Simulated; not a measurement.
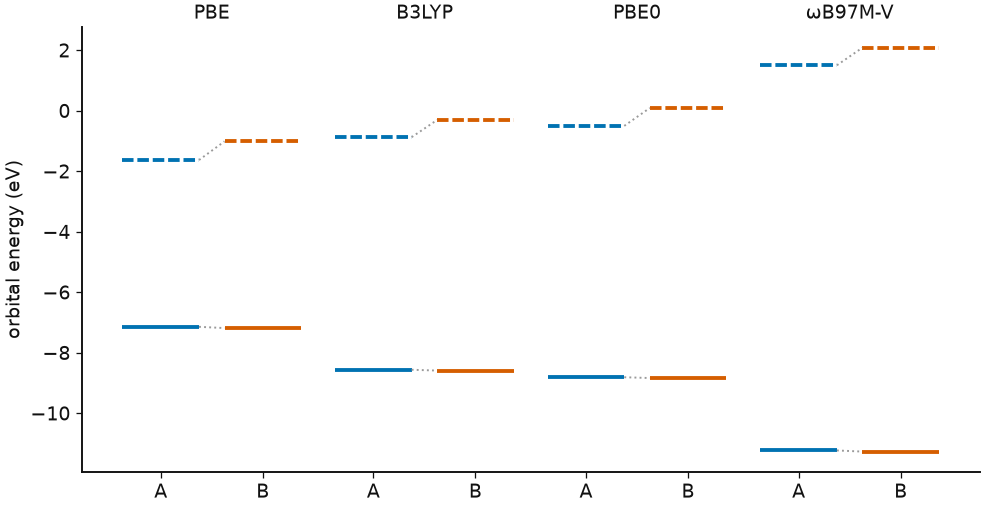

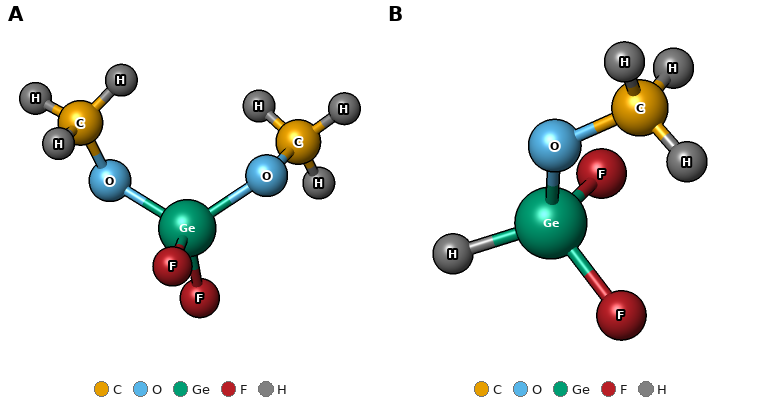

One change: A, C₂H₆F₂GeO₂ (SMILES C[O][Ge]([F])([F])[O]C), becomes B, CH₄F₂GeO (SMILES C[O][GeH]([F])[F]). CH₃O (bound through O) on Ge is replaced by H. HOMO (solid) and LUMO (dashed) computed in def2-TZVPP at PBE0-D4/def2-TZVP geometries, both minima by their frequencies, gas phase. Empty levels above zero depend strongly on the basis.

**What does the change do to HOMO and LUMO?**

PBE: the HOMO falls by 0.04 eV, the LUMO rises by 0.62 eV, and the separation goes from 5.51 to 6.17 eV. B3LYP: the HOMO falls by 0.03 eV, the LUMO rises by 0.57 eV, and the separation goes from 7.69 to 8.28 eV. PBE0: the HOMO falls by 0.03 eV, the LUMO rises by 0.59 eV, and the separation goes from 8.31 to 8.93 eV. ωB97M-V: the HOMO falls by 0.04 eV, the LUMO rises by 0.58 eV, and the separation goes from 12.73 to 13.35 eV.

**Do the functionals agree on the effect?**

They agree on the direction for both levels; the HOMO shift lies between −0.04 and −0.03 eV and the LUMO shift between 0.57 and 0.62 eV, while the separations themselves differ by up to 7.2 eV between functionals.

Caveats: one conformer of each flexible molecule.
